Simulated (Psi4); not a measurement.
**Energy and gradient calculation of GeH₃ (charge −1)**

System: GeH₃, charge −1, SMILES [GeH3-].
Method: B3LYP/6-31G*, RKS (Psi4 1.11).

The geometry comes from this level: GFN2-xTB.

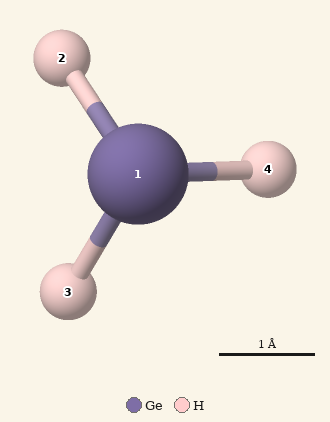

**Figure 1.** The input geometry (ball-and-stick view, seen on its broad side; atoms are numbered from 1 in the order of the input). Sticks mark near contacts. Bond lengths as drawn: Ge–H 1.75 to 1.76 Å.

## Key numbers

- outcome: converged
- total energy: −2078.552640 hartree
- basis functions: 38
- largest force: 2.027 eV/Å
- HOMO: 0.00 eV
- LUMO: 6.26 eV
- hardware: 1 thread of AMD EPYC (Zen 5), 16 GiB of memory available, shared host
- wall time: 3.6 s
- peak memory: 0.43 GiB

## Notes

Also noted for this run: unbound anion.

## Input (input.json)
```
{
  "schema_name": "qcschema_input",
  "schema_version": 1,
  "molecule": {
    "schema_name": "qcschema_molecule",
    "schema_version": 2,
    "symbols": ["Ge", "H", "H", "H"],
    "geometry": [0.88613037, -0.5195991, -1.02436384, 1.76696952, 0.29156584, 2.05836528, -1.77796772, -2.06091641, 0.1932245, -0.87513217, 2.28894967, -1.22724484],
    "molecular_charge": -1,
    "molecular_multiplicity": 1,
    "fix_symmetry": "c1"
  },
  "driver": "gradient",
  "model": {
    "method": "b3lyp",
    "basis": "6-31G*"
  },
  "keywords": {
    "puream": true,
    "e_convergence": 1e-09,
    "d_convergence": 1e-08,
    "scf_type": "pk",
    "dft_radial_points": 99,
    "dft_spherical_points": 590,
    "scf_properties": ["LOWDIN_CHARGES", "QUADRUPOLE", "MULLIKEN_CHARGES"]
  }
}
```

Launch command:
```bash
psi4 --qcschema input.json -n 1 --memory 1600MB
```

## The program's output
```
Psi4 1.11 release

gradient() will perform analytic gradient computation.

   => Loading Basis Set <=

    Name: 6-31G*
    Role: ORBITAL
    Keyword: BASIS

         ---------------------------------------------------------
                                   SCF
                              RKS Reference
                        1 Threads,   1525 MiB Core
         ---------------------------------------------------------

  ==> Geometry <==

    Molecular point group: c1
    Full point group: C1

    Geometry (in Bohr), charge = -1, multiplicity = 1:

       Center              X                  Y                   Z               Mass
    ------------   -----------------  -----------------  -----------------  -----------------
         GE           0.046426325185    -0.027222943259    -0.053668434115    73.921177761000
         H            0.927265475185     0.783941996741     3.029060685885     1.007825032230
         H           -2.617671764815    -1.568540253259     1.163919905885     1.007825032230
         H           -1.714836214815     2.781325826741    -0.256549434115     1.007825032230

  Running in c1 symmetry.

  Rotational constants: A =      2.76918  B =      2.75466  C =      2.75122 [cm^-1]
  Rotational constants: A =  83018.05802  B =  82582.66176  C =  82479.63501 [MHz]
  Nuclear repulsion =   29.622714510037948

  Charge       = -1
  Multiplicity = 1
  Electrons    = 36
  Nalpha       = 18
  Nbeta        = 18

  ==> Algorithm <==

  SCF Algorithm Type is PK.
  DIIS enabled.
  MOM disabled.
  Fractional occupation disabled.
  Guess Type is SAD.
  Energy threshold   = 1.00e-09
  Density threshold  = 1.00e-08
  Integral threshold = 1.00e-12

  ==> Primary Basis <==

  Basis Set: 6-31G*
    Blend: 6-31G*
    Number of shells: 18
    Number of basis functions: 38
    Number of Cartesian functions: 41
    Spherical Harmonics?: true
    Max angular momentum: 2

  ==> DFT Potential <==

   => LibXC <=

    Version 7.1.2

   => Composite Functional: B3LYP <=

    B3LYP Hyb-GGA Exchange-Correlation Functional

    Deriv               =              1
    GGA                 =           TRUE
    Meta                =          FALSE

    Exchange Hybrid     =           TRUE
    MP2 Hybrid          =          FALSE

   => Exchange Functionals <=

    0.0800   Slater exchange
    0.7200         Becke 88

   => Exact (HF) Exchange <=

    0.2000               HF

   => Correlation Functionals <=

    0.1900   Vosko, Wilk & Nusair (VWN5_RPA)
    0.8100   Lee, Yang & Parr

   => LibXC Density Thresholds  <==

    XC_HYB_GGA_XC_B3LYP:  1.00E-15

   => Molecular Quadrature <=

    Radial Scheme          =       TREUTLER
    Pruning Scheme         =           NONE
    Nuclear Scheme         =       TREUTLER

    Blocking Scheme        =         OCTREE
    BS radius alpha        =              1
    Pruning alpha          =              1
    Radial Points          =             99
    Spherical Points       =            590
    Total Points           =         224338
    Total Blocks           =           1684
    Max Points             =            256
    Max Functions          =             38
    Weights Tolerance      =       1.00E-15

  ==> Integral Setup <==

  Using in-core PK algorithm.
   Calculation information:
      Number of atoms:                   4
      Number of AO shells:              18
      Number of primitives:             55
      Number of atomic orbitals:        41
      Number of basis functions:        38

      Integral cutoff                 1.00e-12
      Number of threads:                 1

  Performing in-core PK
  Using 549822 doubles for integral storage.
  We computed 14706 shell quartets total.
  Whereas there are 14706 unique shell quartets.

  ==> DiskJK: Disk-Based J/K Matrices <==

    J tasked:                  Yes
    K tasked:                  Yes
    wK tasked:                  No
    Memory [MiB]:              948
    Schwarz Cutoff:          1E-12

  Cached 100.0% of DFT collocation blocks in 0.192 [GiB].

  Minimum eigenvalue in the overlap matrix is 3.2436424626E-02.
  Reciprocal condition number of the overlap matrix is 9.5947850679E-03.
    Using symmetric orthogonalization.

  ==> Pre-Iterations <==

  SCF Guess: Superposition of Atomic Densities via on-the-fly atomic UHF (no occupation information).

   -------------------------
    Irrep   Nso     Nmo
   -------------------------
     A         38      38
   -------------------------
    Total      38      38
   -------------------------

  ==> Iterations <==

                        Total Energy        Delta E     RMS |[F,P]|

   @RKS iter SAD: -2074.82495215143626   -2.07482e+03   0.00000e+00
   @RKS iter   1: -2076.76499266374412   -1.94004e+00   7.20023e-02 ADIIS/DIIS
   @RKS iter   2: -2066.21152491693147    1.05535e+01   2.10765e-01 ADIIS
   @RKS iter   3: -2078.02584131996218   -1.18143e+01   4.35641e-02 ADIIS/DIIS
   @RKS iter   4: -2078.54058318147145   -5.14742e-01   6.49485e-03 ADIIS/DIIS
   @RKS iter   5: -2078.55231359713071   -1.17304e-02   5.38380e-04 ADIIS/DIIS
   @RKS iter   6: -2078.55262986149000   -3.16264e-04   1.06933e-04 ADIIS/DIIS
   @RKS iter   7: -2078.55263974814534   -9.88666e-06   1.87639e-05 DIIS
   @RKS iter   8: -2078.55263990405456   -1.55909e-07   1.03073e-06 DIIS
   @RKS iter   9: -2078.55263990448293   -4.28372e-10   1.11346e-07 DIIS
   @RKS iter  10: -2078.55263990450021   -1.72804e-11   3.09735e-08 DIIS
   @RKS iter  11: -2078.55263990450112   -9.09495e-13   3.12265e-09 DIIS
  Energy and wave function converged.

  ==> Post-Iterations <==

   Electrons on quadrature grid:
      Ntotal   =   35.9999998515 ; deviation = -1.485e-07

    Orbital Energies [Eh]
    ---------------------

    Doubly Occupied:

       1A   -398.474472     2A    -49.550666     3A    -44.074573
       4A    -44.074563     5A    -44.073684     6A     -5.977467
       7A     -4.148294     8A     -4.148275     9A     -4.144865
      10A     -0.950690    11A     -0.950689    12A     -0.948023
      13A     -0.948015    14A     -0.946340    15A     -0.266774
      16A     -0.064448    17A     -0.064243    18A      0.000083

    Virtual:

      19A      0.230084    20A      0.230281    21A      0.275635
      22A      0.365070    23A      0.384769    24A      0.384902
      25A      0.445775    26A      0.698770    27A      0.698921
      28A      0.703614    29A      0.810967    30A      0.811237
      31A      1.213644    32A      1.215100    33A      1.234471
      34A      3.537865    35A      3.537871    36A      3.542408
      37A      3.659072    38A      3.659557

    Final Occupation by Irrep:
              A
    DOCC [    18 ]
    NA   [    18 ]
    NB   [    18 ]

  @RKS Final Energy: -2078.55263990450112

   => Energetics <=

    Nuclear Repulsion Energy =             29.6227145100379481
    One-Electron Energy =               -2963.3651483481025934
    Two-Electron Energy =                 919.7526834184720883
    DFT Exchange-Correlation Energy =     -64.5628894849084389
    Empirical Dispersion Energy =           0.0000000000000000
    VV10 Nonlocal Energy =                  0.0000000000000000
    Total Energy =                      -2078.5526399045011203

Computation Completed

Properties will be evaluated at   0.000000,   0.000000,   0.000000 [a0]

Properties computed using the SCF density matrix

 Multipole Moments:

 ------------------------------------------------------------------------------------
     Multipole            Electronic (a.u.)      Nuclear  (a.u.)        Total (a.u.)
 ------------------------------------------------------------------------------------

 L = 1.  Multiply by 2.5417464519 to convert [e a0] to [Debye]
 Dipole X            :          2.2398418           -1.9196001            0.3202417
 Dipole Y            :         -1.3165298            1.1255934           -0.1909364
 Dipole Z            :         -2.5810800            2.2190413           -0.3620387
 Magnitude           :                                                    0.5196956

 L = 2.  Multiply by 1.3450342976 to convert [e a0^2] to [Debye ang]
 Quadrupole XX       :        -31.6514456           10.7216629          -20.9297827
 Quadrupole XY       :          0.4729520            0.0228841            0.4958360
 Quadrupole XZ       :          0.8323393            0.1221913            0.9545306
 Quadrupole YY       :        -31.2390699           10.8343718          -20.4046981
 Quadrupole YZ       :         -0.4344749           -0.1178425           -0.5523174
 Quadrupole ZZ       :        -31.8914874           10.6879054          -21.2035820
 Traceless XX        :         -0.0574446           -0.0263171           -0.0837618
 Traceless YY        :          0.3549311            0.0863917            0.4413228
 Traceless ZZ        :         -0.2974865           -0.0600746           -0.3575611

 ------------------------------------------------------------------------------------
  Mulliken Charges: (a.u.)
   Center  Symbol    Alpha    Beta     Spin     Total
       1    GE    16.30786 16.30786  0.00000 -0.61572
       2     H     0.56354  0.56354  0.00000 -0.12708
       3     H     0.56375  0.56375  0.00000 -0.12750
       4     H     0.56485  0.56485  0.00000 -0.12970

   Total alpha = 18.00000, Total beta = 18.00000, Total charge = -1.00000

  Lowdin Charges: (a.u.)
   Center  Symbol    Alpha    Beta     Spin     Total
       1    GE    16.38715 16.38715  0.00000 -0.77430
       2     H     0.53729  0.53729  0.00000 -0.07459
       3     H     0.53744  0.53744  0.00000 -0.07488
       4     H     0.53811  0.53811  0.00000 -0.07622

  Total alpha = 18.00000, Total beta = 18.00000, Total charge = -1.00000

	total time  =          2 seconds =       0.03 minutes

         ------------------------------------------------------------
                                   SCF GRAD
         ------------------------------------------------------------

  ==> Geometry <==

    Molecular point group: c1
    Full point group: C1

    Geometry (in Bohr), charge = -1, multiplicity = 1:

       Center              X                  Y                   Z               Mass
    ------------   -----------------  -----------------  -----------------  -----------------
         GE           0.046426325185    -0.027222943259    -0.053668434115    73.921177761000
         H            0.927265475185     0.783941996741     3.029060685885     1.007825032230
         H           -2.617671764815    -1.568540253259     1.163919905885     1.007825032230
         H           -1.714836214815     2.781325826741    -0.256549434115     1.007825032230

  Nuclear repulsion =   29.622714510037948

  ==> Basis Set <==

  Basis Set: 6-31G*
    Blend: 6-31G*
    Number of shells: 18
    Number of basis functions: 38
    Number of Cartesian functions: 41
    Spherical Harmonics?: true
    Max angular momentum: 2

  ==> DirectJKGrad: Integral-Direct SCF Gradients <==

    Gradient:                    1
    J tasked:                  Yes
    K tasked:                  Yes
    wK tasked:                  No
    Integrals threads:           1
    Schwarz Cutoff:          1E-12

  ==> DFT Potential <==

   => LibXC <=

    Version 7.1.2

   => Composite Functional: B3LYP <=

    B3LYP Hyb-GGA Exchange-Correlation Functional

    Deriv               =              1
    GGA                 =           TRUE
    Meta                =          FALSE

    Exchange Hybrid     =           TRUE
    MP2 Hybrid          =          FALSE

   => Exchange Functionals <=

    0.0800   Slater exchange
    0.7200         Becke 88

   => Exact (HF) Exchange <=

    0.2000               HF

   => Correlation Functionals <=

    0.1900   Vosko, Wilk & Nusair (VWN5_RPA)
    0.8100   Lee, Yang & Parr

   => LibXC Density Thresholds  <==

    XC_HYB_GGA_XC_B3LYP:  1.00E-15

   => Molecular Quadrature <=

    Radial Scheme          =       TREUTLER
    Pruning Scheme         =           NONE
    Nuclear Scheme         =       TREUTLER

    Blocking Scheme        =         OCTREE
    BS radius alpha        =              1
    Pruning alpha          =              1
    Radial Points          =             99
    Spherical Points       =            590
    Total Points           =         224338
    Total Blocks           =           1684
    Max Points             =            256
    Max Functions          =             38
    Weights Tolerance      =       1.00E-15

  -Total Gradient:
     Atom            X                  Y                   Z
    ------   -----------------  -----------------  -----------------
       1        0.024284064466    -0.014390325043    -0.027510017070
       2        0.003628562080     0.005169881609     0.018842595802
       3       -0.016317723910    -0.007991397454     0.008485646485
       4       -0.011595019579     0.017211753995     0.000181761216

	total time  =          1 seconds =       0.02 minutes

    Psi4 run time: 0:00:02.95
```

## File result.json
```
{
 "driver": "gradient",
 "model": {
  "method": "b3lyp",
  "basis": "6-31G*"
 },
 "success": true,
 "return_result": [0.024284064466115432, -0.014390325042557113, -0.027510017069735188, 0.0036285620797417793, 0.005169881608633332, 0.018842595802401232, -0.016317723910447668, -0.007991397454353903, 0.008485646484910202, -0.011595019578826152, 0.017211753995195922, 0.0001817612158158241],
 "properties": {
  "calcinfo_nbasis": 38,
  "calcinfo_nmo": 38,
  "calcinfo_nalpha": 18,
  "calcinfo_nbeta": 18,
  "calcinfo_natom": 4,
  "nuclear_repulsion_energy": 29.622714510037948,
  "return_energy": -2078.552639904501,
  "return_gradient": [0.024284064466115432, -0.014390325042557113, -0.027510017069735188, 0.0036285620797417793, 0.005169881608633332, 0.018842595802401232, -0.016317723910447668, -0.007991397454353903, 0.008485646484910202, -0.011595019578826152, 0.017211753995195922, 0.0001817612158158241],
  "scf_one_electron_energy": -2963.3651483481026,
  "scf_two_electron_energy": 919.7526834184721,
  "scf_xc_energy": -64.56288948490844,
  "scf_dipole_moment": [0.3202417243849396, -0.19093644134466525, -0.36203869968451574],
  "scf_total_energy": -2078.552639904501,
  "scf_total_gradient": [0.024284064466115432, -0.014390325042557113, -0.027510017069735188, 0.0036285620797417793, 0.005169881608633332, 0.018842595802401232, -0.016317723910447668, -0.007991397454353903, 0.008485646484910202, -0.011595019578826152, 0.017211753995195922, 0.0001817612158158241],
  "scf_iterations": 11
 }
}
```

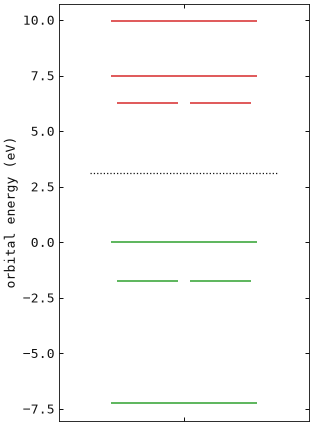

**Figure 2.** Orbital energies near the frontier; the dotted line parts filled from empty levels, and levels within 0.02 eV of each other stand side by side. Highest filled 0.00 eV, lowest empty 6.26 eV, 6.26 eV apart.

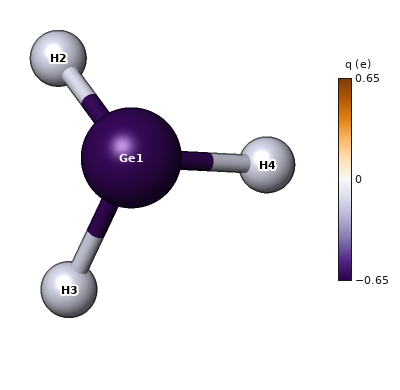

**Figure 3.** Mulliken charges, as the colour of each atom (ball-and-stick view, seen at a tilt; atoms are numbered from 1 in the order of the input). By element: Ge −0.62 and H −0.13 e.
